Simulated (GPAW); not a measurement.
# A Li chain with one Au atom in line: converging a transmission, part 2 of 3

How do the numerical settings move the conductance of a Li chain with one Au atom in line?

GPAW 26.7.0; GPAW LCAO, PAW setups; Landauer transmission from Green's functions with principal layers (ASE), zero bias.

So far, transmission at the Fermi level (one spin): step 2 (base settings) 0.218; step 3 (SCF mesh 1×1×1) 0.223; step 4 (SCF mesh 1×1×2) 0.218; step 7 (density threshold: conv = 0.1) 0.216.

## 8. Varying the density threshold: conv = 0.01

Input file run.py:

```python
import json
import numpy as np
from ase import Atoms
from ase.transport.calculators import TransportCalculator
from gpaw import GPAW, FermiDirac
from gpaw.lcao.tools import get_lcao_hamiltonian
from scipy.linalg import eigh

# The junction with lead layers at both ends, along the third cell vector
device = Atoms(
    ['Li', 'Li', 'Li', 'Li', 'Li', 'Au', 'Li', 'Li', 'Li', 'Li', 'Li'],
    positions=[
        [4.50000, 4.50000, 1.47500],
        [4.50000, 4.50000, 4.42500],
        [4.50000, 4.50000, 7.37500],
        [4.50000, 4.50000, 10.32500],
        [4.50000, 4.50000, 13.27500],
        [4.50000, 4.50000, 15.90960],
        [4.50000, 4.50000, 18.54420],
        [4.50000, 4.50000, 21.49420],
        [4.50000, 4.50000, 24.44420],
        [4.50000, 4.50000, 27.39420],
        [4.50000, 4.50000, 30.34420]],
    cell=[[9.0, 0.0, 0.0], [0.0, 9.0, 0.0], [0.0, 0.0, 31.8192]],
    pbc=True)

# One principal layer of the lead: the first 3 atoms of the device
lead = Atoms(
    ['Li', 'Li', 'Li'],
    positions=[
        [4.50000, 4.50000, 1.47500],
        [4.50000, 4.50000, 4.42500],
        [4.50000, 4.50000, 7.37500]],
    cell=[[9.0, 0.0, 0.0], [0.0, 9.0, 0.0], [0.0, 0.0, 8.85]],
    pbc=True)

settings = dict(mode='lcao', basis='szp(dzp)', xc='PBE', h=0.2,
                occupations=FermiDirac(0.1), maxiter=250,
                mixer=dict(beta=0.1, nmaxold=8, weight=100.0),
                convergence=dict(density=0.01))
energies = np.arange(-2, 2 + 1e-9, 0.05)
eta = 0.0001
n1, n2 = 1, 1
# k and -k transmit alike, so half of the mesh across the current serves
mesh = [(i, j) for i in range(n1) for j in range(n2) if (i, j) <= (-i % n1, -j % n2)]
weights = np.array([1 if (i, j) == (-i % n1, -j % n2) else 2 for i, j in mesh]) / (n1 * n2)

# [... helper functions left out ...]
fermi_lead = ground_state(lead, (1, 1, 13), 'lead.txt')
fermi_device = ground_state(device, (1, 1, 3), 'device.txt')
# [... loop over the mesh left out, but for ...]
        # Shift the lead onto the potential of the device's first layer
        shift = ((H[:, 0, 0] - H0[:, 0, 0]) / S0[0, 0]).real.mean()
# [...]
kT = 8.617333e-5 * 300
bias = [0.1, 0.2, 0.5, 1.0, 1.5, 2.0]
# [... integrals and printing left out ...]
```

Run with:

```console
> OMP_NUM_THREADS=1 OPENBLAS_NUM_THREADS=1 python run.py
```

Output:

```text
basis functions: device 49, principal layer 12
Fermi level: lead -2.8434 eV, device -2.8288 eV; lead shifted by 0.0121 eV
largest coupling past the next layer 1.26e-08 eV, largest misfit of the first layer 0.044 eV
  E-E_F (eV)   T (one spin)  [channel counts left out]
    -2.000    9.2027e-22
    -1.950    9.6876e-22
    -1.900    9.8827e-22
    -1.850    9.8363e-22
    -1.800    9.5942e-22
    -1.750    9.2020e-22
    -1.700    8.7105e-22
    -1.650    8.1879e-22
    -1.600    7.7463e-22
    -1.550    7.6024e-22
    -1.500    8.2350e-22
    -1.450    1.0870e-21
    -1.400    1.9643e-21
    -1.350    5.8620e-21
    -1.300    4.3774e-20
    -1.250    1.8801e-18
[...]
1.650    4.7599e-01
     1.700    4.7164e-01
     1.750    4.6521e-01
     1.800    4.5637e-01
     1.850    4.4472e-01
     1.900    4.2971e-01
     1.950    4.1062e-01
     2.000    3.8648e-01
conductance at 300 K: 0.21488 G0 a cell; thermopower -3.107 uV/K
current from the zero-bias T(E) at 0.1 V: 1.6645 uA
current from the zero-bias T(E) at 0.2 V: 3.3265 uA
current from the zero-bias T(E) at 0.5 V: 8.2629 uA
current from the zero-bias T(E) at 1.0 V: 16.026 uA
current from the zero-bias T(E) at 1.5 V: 23.046 uA
current from the zero-bias T(E) at 2.0 V: 30.248 uA
```

Wall time 14 s (1 thread of Arm Neoverse V2, shared host); peak memory 0.94 GiB.

This step gave:

```
conductance                                 : 0.2149 G₀
thermopower                                 : -3.107 μV/K
largest misfit of the first principal layer : 0.04377 eV
shift that aligns the lead                  : 0.01209 eV
transmission at the Fermi level (one spin)  : 0.2150
```

One spin. The transmission, zone mean by energy, zero at the Fermi level:

```
energy (eV)  transmission, zone mean
     -2.000                        0
     -1.500                        0
     -1.000                        0
     -0.500                    0.101
      0.000                    0.215
      0.500                    0.279
      1.000                    0.404
      1.500                    0.479
      2.000                    0.386
```

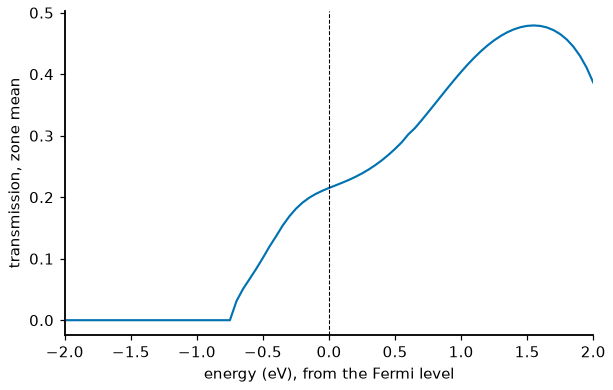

Transmission, zone mean, plotted against energy.

Not self-consistent under bias; the bias window is split evenly. Table of current through one cell, from the zero-bias transmission by bias:

```
bias (V)  current through one cell, from the zero-bias transmission (μA)
   0.100                                                            1.66
   0.200                                                            3.33
   0.500                                                            8.26
   1.000                                                            16.0
   1.500                                                            23.0
   2.000                                                            30.2
```

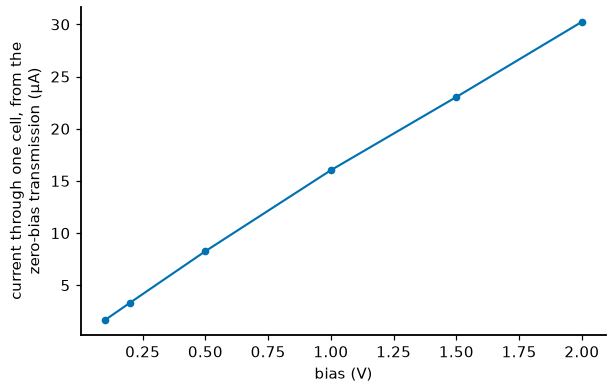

Current through one cell, from the zero-bias transmission, plotted against bias.

The conductance, 0.215 G₀, lies 1.5 % below that of the base run.

## 9. Density threshold: conv = 0.001

Edit run.py of step 8 so:

```diff
@@ -39,3 +39,3 @@
                 mixer=dict(beta=0.1, nmaxold=8, weight=100.0),
-                convergence=dict(density=0.01))
+                convergence=dict(density=0.001))
 energies = np.arange(-2, 2 + 1e-9, 0.05)
```

Output:

```text
basis functions: device 49, principal layer 12
Fermi level: lead -2.8434 eV, device -2.8264 eV; lead shifted by 0.0001 eV
largest coupling past the next layer 1.26e-08 eV, largest misfit of the first layer 0.028 eV
  E-E_F (eV)   T (one spin)  [channel counts left out]
    -2.000    8.5668e-22
    -1.950    9.0920e-22
    -1.900    9.3218e-22
[...]
1.950    4.1634e-01
     2.000    3.8979e-01
conductance at 300 K: 0.21808 G0 a cell; thermopower -3.219 uV/K
current from the zero-bias T(E) at 0.1 V: 1.689 uA
current from the zero-bias T(E) at 0.2 V: 3.3737 uA
current from the zero-bias T(E) at 0.5 V: 8.3562 uA
current from the zero-bias T(E) at 1.0 V: 16.153 uA
current from the zero-bias T(E) at 1.5 V: 23.108 uA
current from the zero-bias T(E) at 2.0 V: 30.31 uA
```

The job ended after 17 s (1 thread; peak memory 0.94 GiB).

One spin. Transmission, zone mean against energy, zero at the Fermi level:

```
energy (eV)  transmission, zone mean
     -2.000                        0
     -1.800                        0
     -1.600                        0
     -1.400                        0
     -1.200                        0
     -1.000                        0
     -0.800                  2.0e-11
     -0.600                   0.0637
     -0.400                    0.138
     -0.200                    0.192
      0.000                    0.218
      0.200                    0.236
      0.400                    0.261
      0.600                    0.299
      0.800                    0.351
      1.000                    0.405
      1.200                    0.451
      1.400                    0.481
      1.550                    0.489
      1.600                    0.489
      1.800                    0.466
      2.000                    0.390
```

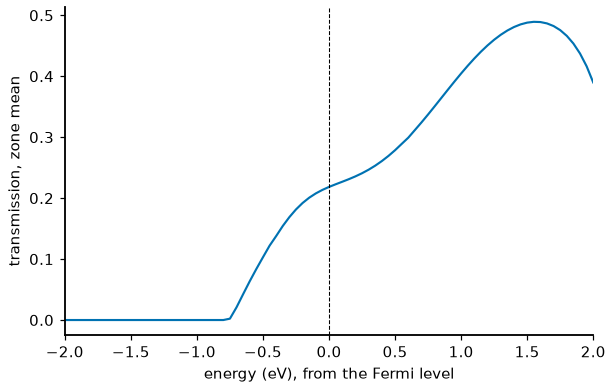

Transmission, zone mean, plotted against energy.

The conductance equals that of the base run to 0.2 %.

## 10. Varying the density threshold: conv = 1e-06

Edit run.py of step 9 so:

```diff
@@ -39,3 +39,3 @@
                 mixer=dict(beta=0.1, nmaxold=8, weight=100.0),
-                convergence=dict(density=0.001))
+                convergence=dict(density=1e-06))
 energies = np.arange(-2, 2 + 1e-9, 0.05)
```

Output:

```text
basis functions: device 49, principal layer 12
Fermi level: lead -2.8434 eV, device -2.8265 eV; lead shifted by -0.0002 eV
largest coupling past the next layer 1.26e-08 eV, largest misfit of the first layer 0.028 eV
  E-E_F (eV)   T (one spin)  [channel counts left out]
    -2.000    8.5711e-22
    -1.950    9.0967e-22
    -1.900    9.3267e-22
[...]
1.950    4.1637e-01
     2.000    3.8977e-01
conductance at 300 K: 0.21804 G0 a cell; thermopower -3.2 uV/K
current from the zero-bias T(E) at 0.1 V: 1.6887 uA
current from the zero-bias T(E) at 0.2 V: 3.373 uA
current from the zero-bias T(E) at 0.5 V: 8.3538 uA
current from the zero-bias T(E) at 1.0 V: 16.146 uA
current from the zero-bias T(E) at 1.5 V: 23.098 uA
current from the zero-bias T(E) at 2.0 V: 30.3 uA
```

The job ended after 23 s (1 thread; peak memory 0.94 GiB).

The conductance equals that of the base run to 0.2 %.

## 11. Convergence in the density threshold

The runs and the base run on one axis.

This step: convergence of the conductance (GPAW 26.7.0).

Conductance against log10 of the density threshold:

```
log10 of the density threshold  conductance (G₀)
                         -6.00             0.218
                         -4.00             0.218
                         -3.00             0.218
                         -2.00             0.215
                         -1.00             0.216
```

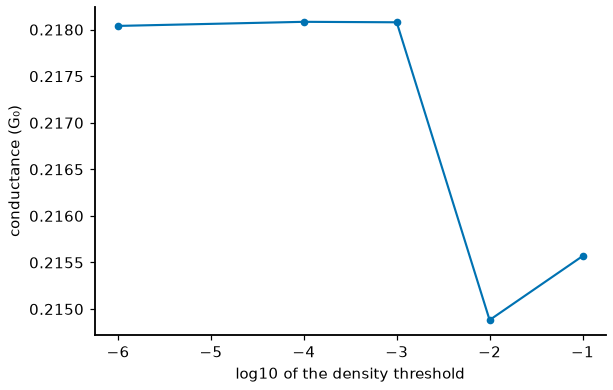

Conductance against log10 of the density threshold.

## 12. Varying the grid spacing

The real-space grid carries density and potential; a coarse one breaks translation symmetry along the lead and scatters electrons that should pass.

This step: GPAW LCAO, PAW setups; Landauer transmission from Green's functions with principal layers (ASE), zero bias (GPAW 26.7.0).

Edit run.py of step 10 so:

```diff
@@ -36,6 +36,6 @@
 
-settings = dict(mode='lcao', basis='szp(dzp)', xc='PBE', h=0.2,
+settings = dict(mode='lcao', basis='szp(dzp)', xc='PBE', h=0.3,
                 occupations=FermiDirac(0.1), maxiter=250,
                 mixer=dict(beta=0.1, nmaxold=8, weight=100.0),
-                convergence=dict(density=1e-06))
+                convergence=dict(density=0.0001))
 energies = np.arange(-2, 2 + 1e-9, 0.05)
```

Output:

```text
basis functions: device 49, principal layer 12
Fermi level: lead -2.8441 eV, device -2.8268 eV; lead shifted by -0.0004 eV
largest coupling past the next layer 1.26e-08 eV, largest misfit of the first layer 0.028 eV
  E-E_F (eV)   T (one spin)  [channel counts left out]
    -2.000    8.5270e-22
    -1.950    9.0522e-22
    -1.900    9.2780e-22
    -1.850    9.2513e-22
    -1.800    9.0161e-22
    -1.750    8.6152e-22
    -1.700    8.0947e-22
    -1.650    7.5135e-22
    -1.600    6.9662e-22
    -1.550    6.6353e-22
    -1.500    6.9296e-22
    -1.450    8.9134e-22
    -1.400    1.6195e-21
    -1.350    4.8762e-21
    -1.300    3.2552e-20
    -1.250    7.5621e-19
[...]
1.650    4.8550e-01
     1.700    4.8127e-01
     1.750    4.7466e-01
     1.800    4.6530e-01
     1.850    4.5275e-01
     1.900    4.3637e-01
     1.950    4.1538e-01
     2.000    3.8869e-01
conductance at 300 K: 0.21741 G0 a cell; thermopower -3.175 uV/K
current from the zero-bias T(E) at 0.1 V: 1.6838 uA
current from the zero-bias T(E) at 0.2 V: 3.3633 uA
current from the zero-bias T(E) at 0.5 V: 8.3296 uA
current from the zero-bias T(E) at 1.0 V: 16.1 uA
current from the zero-bias T(E) at 1.5 V: 23.039 uA
current from the zero-bias T(E) at 2.0 V: 30.224 uA
```

Elapsed: 6.8 s, on 1 thread; peak memory 0.34 GiB.

Numbers from this step:

```yaml
conductance: 0.2174 G₀
thermopower: -3.175 μV/K
largest_misfit_of_the_first_principal_layer: 0.02755 eV
shift_that_aligns_the_lead: -4.24e-4 eV
transmission_at_the_fermi_level_one_spin: 0.2177
```

One spin. Transmission, zone mean against energy, zero at the Fermi level:

```
energy (eV)  transmission, zone mean
    -2.0000                        0
    -1.7500                        0
    -1.5000                        0
    -1.2500                        0
    -1.0000                        0
    -0.7500                  0.00225
    -0.5000                    0.103
    -0.2500                    0.181
     0.0000                    0.218
     0.2500                    0.240
     0.5000                    0.278
     0.7500                    0.337
     1.0000                    0.403
     1.2500                    0.458
     1.5000                    0.486
     1.5500                    0.488
     1.7500                    0.475
     2.0000                    0.389
```

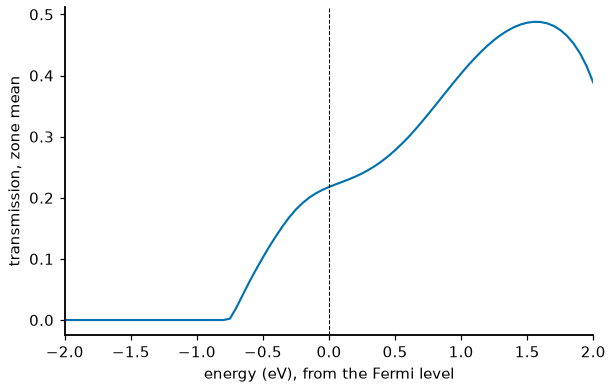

Transmission, zone mean against energy.

Not self-consistent under bias; the bias window is split evenly. Table of current through one cell, from the zero-bias transmission by bias:

```
bias (V)  current through one cell, from the zero-bias transmission (μA)
   0.100                                                            1.68
   0.200                                                            3.36
   0.500                                                            8.33
   1.000                                                            16.1
   1.500                                                            23.0
   2.000                                                            30.2
```

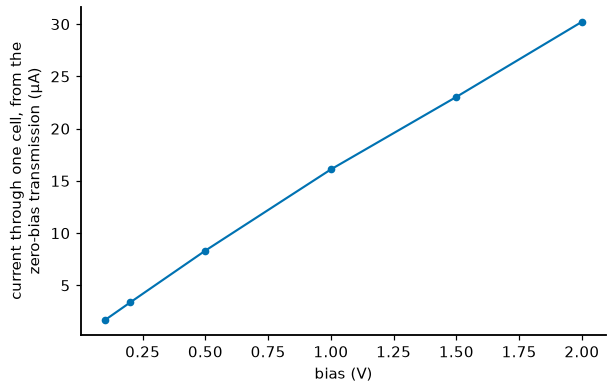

Current through one cell, from the zero-bias transmission, plotted against bias.

The conductance, 0.217 G₀, lies 0.3 % below that of the base run.

## 13. Grid spacing: h = 0.26

Edit run.py of step 12 so:

```diff
@@ -36,3 +36,3 @@
 
-settings = dict(mode='lcao', basis='szp(dzp)', xc='PBE', h=0.3,
+settings = dict(mode='lcao', basis='szp(dzp)', xc='PBE', h=0.26,
                 occupations=FermiDirac(0.1), maxiter=250,
```

Output:

```text
basis functions: device 49, principal layer 12
Fermi level: lead -2.8436 eV, device -2.8266 eV; lead shifted by -0.0002 eV
largest coupling past the next layer 1.26e-08 eV, largest misfit of the first layer 0.028 eV
  E-E_F (eV)   T (one spin)  [channel counts left out]
    -2.000    8.6347e-22
    -1.950    9.1508e-22
    -1.900    9.3687e-22
    -1.850    9.3353e-22
    -1.800    9.0949e-22
    -1.750    8.6904e-22
    -1.700    8.1679e-22
    -1.650    7.5872e-22
    -1.600    7.0438e-22
    -1.550    6.7226e-22
    -1.500    7.0366e-22
    -1.450    9.0615e-22
    -1.400    1.6448e-21
    -1.350    4.9505e-21
    -1.300    3.3234e-20
    -1.250    7.8730e-19
[...]
1.650    4.8553e-01
     1.700    4.8117e-01
     1.750    4.7446e-01
     1.800    4.6504e-01
     1.850    4.5245e-01
     1.900    4.3610e-01
     1.950    4.1520e-01
     2.000    3.8868e-01
conductance at 300 K: 0.21843 G0 a cell; thermopower -3.13 uV/K
current from the zero-bias T(E) at 0.1 V: 1.6917 uA
current from the zero-bias T(E) at 0.2 V: 3.3789 uA
current from the zero-bias T(E) at 0.5 V: 8.366 uA
current from the zero-bias T(E) at 1.0 V: 16.16 uA
current from the zero-bias T(E) at 1.5 V: 23.115 uA
current from the zero-bias T(E) at 2.0 V: 30.316 uA
```

It took 10 s on 1 thread; peak memory 0.56 GiB.

This step gave:

```
conductance                                 : 0.2184 G₀
thermopower                                 : -3.130 μV/K
largest misfit of the first principal layer : 0.02820 eV
shift that aligns the lead                  : -2.00e-4 eV
transmission at the Fermi level (one spin)  : 0.2187
```

One spin. Transmission, zone mean against energy, zero at the Fermi level:

```
energy (eV)  transmission, zone mean
    -2.0000                        0
    -1.7500                        0
    -1.5000                        0
    -1.2500                        0
    -1.0000                        0
    -0.7500                  0.00224
    -0.5000                    0.103
    -0.2500                    0.182
     0.0000                    0.219
     0.2500                    0.241
     0.5000                    0.278
     0.7500                    0.337
     1.0000                    0.404
     1.2500                    0.459
     1.5000                    0.487
     1.5500                    0.488
     1.7500                    0.474
     2.0000                    0.389
```

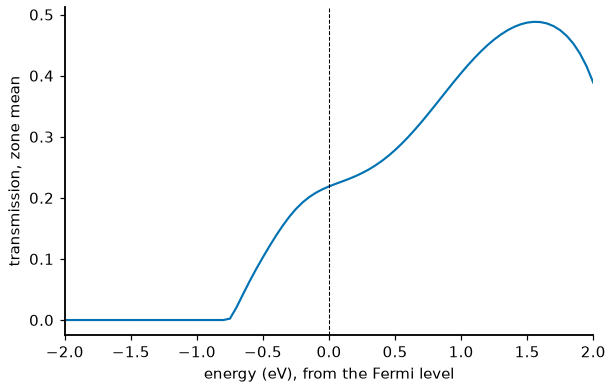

Transmission, zone mean, plotted against energy.

Not self-consistent under bias; the bias window is split evenly. Current through one cell, from the zero-bias transmission against bias:

```
bias (V)  current through one cell, from the zero-bias transmission (μA)
   0.100                                                            1.69
   0.200                                                            3.38
   0.500                                                            8.37
   1.000                                                            16.2
   1.500                                                            23.1
   2.000                                                            30.3
```

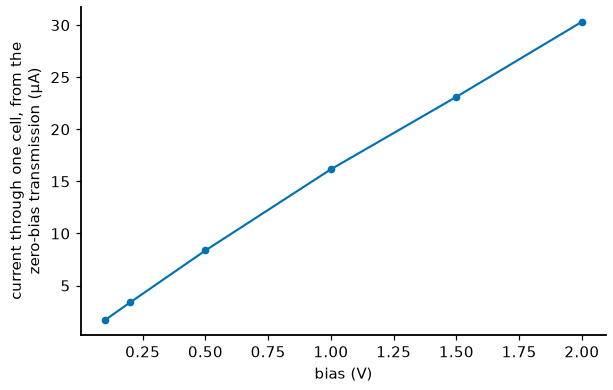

Current through one cell, from the zero-bias transmission, plotted against bias.

The conductance equals that of the base run to 0.2 %.

## 14. Grid spacing: h = 0.22

Edit run.py of step 13 so:

```diff
@@ -36,3 +36,3 @@
 
-settings = dict(mode='lcao', basis='szp(dzp)', xc='PBE', h=0.26,
+settings = dict(mode='lcao', basis='szp(dzp)', xc='PBE', h=0.22,
                 occupations=FermiDirac(0.1), maxiter=250,
```

Output:

```text
basis functions: device 49, principal layer 12
Fermi level: lead -2.8435 eV, device -2.8265 eV; lead shifted by -0.0002 eV
largest coupling past the next layer 1.26e-08 eV, largest misfit of the first layer 0.028 eV
  E-E_F (eV)   T (one spin)  [channel counts left out]
    -2.000    8.9006e-22
    -1.950    9.4122e-22
    -1.900    9.6244e-22
[...]
1.950    4.1587e-01
     2.000    3.8930e-01
conductance at 300 K: 0.21829 G0 a cell; thermopower -3.187 uV/K
current from the zero-bias T(E) at 0.1 V: 1.6906 uA
current from the zero-bias T(E) at 0.2 V: 3.3767 uA
current from the zero-bias T(E) at 0.5 V: 8.3606 uA
current from the zero-bias T(E) at 1.0 V: 16.15 uA
current from the zero-bias T(E) at 1.5 V: 23.127 uA
current from the zero-bias T(E) at 2.0 V: 30.331 uA
```

The job ended after 14 s (1 thread; peak memory 0.73 GiB).

One spin. Transmission, zone mean against energy, zero at the Fermi level:

```
energy (eV)  transmission, zone mean
     -2.000                        0
     -1.500                        0
     -1.000                        0
     -0.500                    0.103
      0.000                    0.219
      0.500                    0.278
      1.000                    0.404
      1.500                    0.487
      2.000                    0.389
```

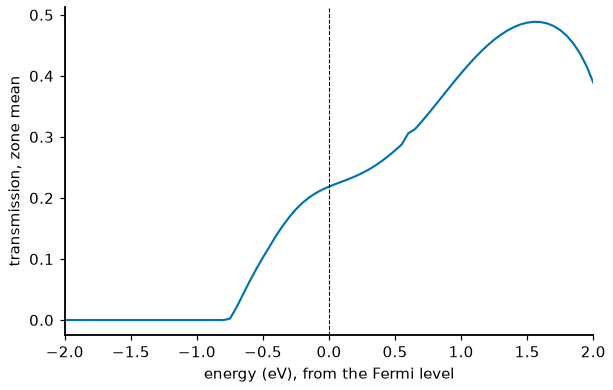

Transmission, zone mean against energy.

The conductance equals that of the base run to 0.2 %.

## 15. Varying the grid spacing

Edit run.py of step 14 so:

```diff
@@ -36,3 +36,3 @@
 
-settings = dict(mode='lcao', basis='szp(dzp)', xc='PBE', h=0.22,
+settings = dict(mode='lcao', basis='szp(dzp)', xc='PBE', h=0.16,
                 occupations=FermiDirac(0.1), maxiter=250,
```

Output:

```text
basis functions: device 49, principal layer 12
Fermi level: lead -2.8433 eV, device -2.8264 eV; lead shifted by -0.0002 eV
largest coupling past the next layer 1.26e-08 eV, largest misfit of the first layer 0.028 eV
  E-E_F (eV)   T (one spin)  [channel counts left out]
    -2.000    8.6157e-22
    -1.950    9.1394e-22
    -1.900    9.3671e-22
[...]
1.950    4.1643e-01
     2.000    3.8987e-01
conductance at 300 K: 0.21837 G0 a cell; thermopower -3.201 uV/K
current from the zero-bias T(E) at 0.1 V: 1.6912 uA
current from the zero-bias T(E) at 0.2 V: 3.3779 uA
current from the zero-bias T(E) at 0.5 V: 8.363 uA
current from the zero-bias T(E) at 1.0 V: 16.155 uA
current from the zero-bias T(E) at 1.5 V: 23.117 uA
current from the zero-bias T(E) at 2.0 V: 30.326 uA
```

The job ended after 35 s (1 thread; peak memory 1.8 GiB).

One spin. Table of transmission, zone mean by energy, zero at the Fermi level:

```
energy (eV)  transmission, zone mean
     -2.000                        0
     -1.800                        0
     -1.600                        0
     -1.400                        0
     -1.200                        0
     -1.000                        0
     -0.800                  2.0e-11
     -0.600                   0.0638
     -0.400                    0.138
     -0.200                    0.192
      0.000                    0.219
      0.200                    0.236
      0.400                    0.261
      0.600                    0.300
      0.800                    0.351
      1.000                    0.405
      1.200                    0.451
      1.400                    0.481
      1.550                    0.489
      1.600                    0.489
      1.800                    0.466
      2.000                    0.390
```

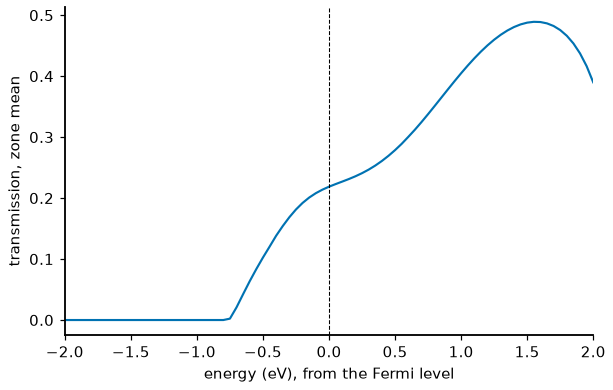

Transmission, zone mean against energy.

The conductance equals that of the base run to 0.2 %.

[end of part 2 of 3]

[Logs are printed without paths, hosts, clocks, repeated set-up lines and the standing remarks that a program may print on its own settings, such as how far it seeks lower states.]

[Hosts, paths, dates, database ids (printed as entryN), source tags and the programs' standing remarks are cut or masked in the printed files.]
